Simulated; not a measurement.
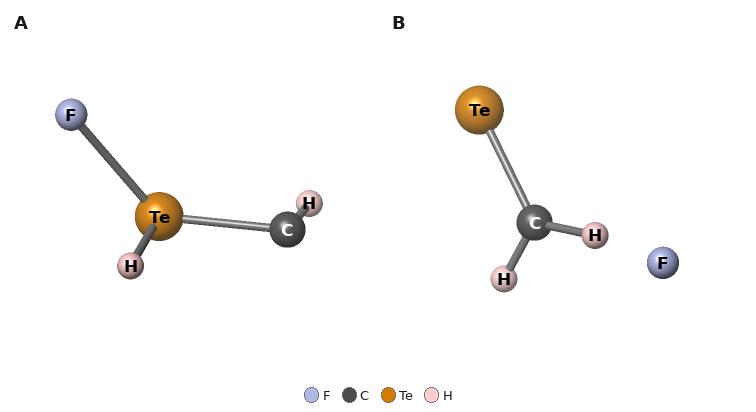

2 stationary structures of one formula. State: charge −1, singlet. Geometries: PBE-D4/def2-SVPD. Electronic energies: PBE-D4/def2-SVPD, without zero-point energy. No frequency run is at hand to confirm each as a minimum.

Rank them by energy, lowest first.

Answer. B is lowest (Cs); A lies 1.725 eV above it (C1).

Cost: of two timed runs behind this (inputs of 5 atoms), the shorter took 16 s of wall time and the longer 22 s, on 2 threads of Arm Neoverse V1. The hosts were shared, and the program was a development build.
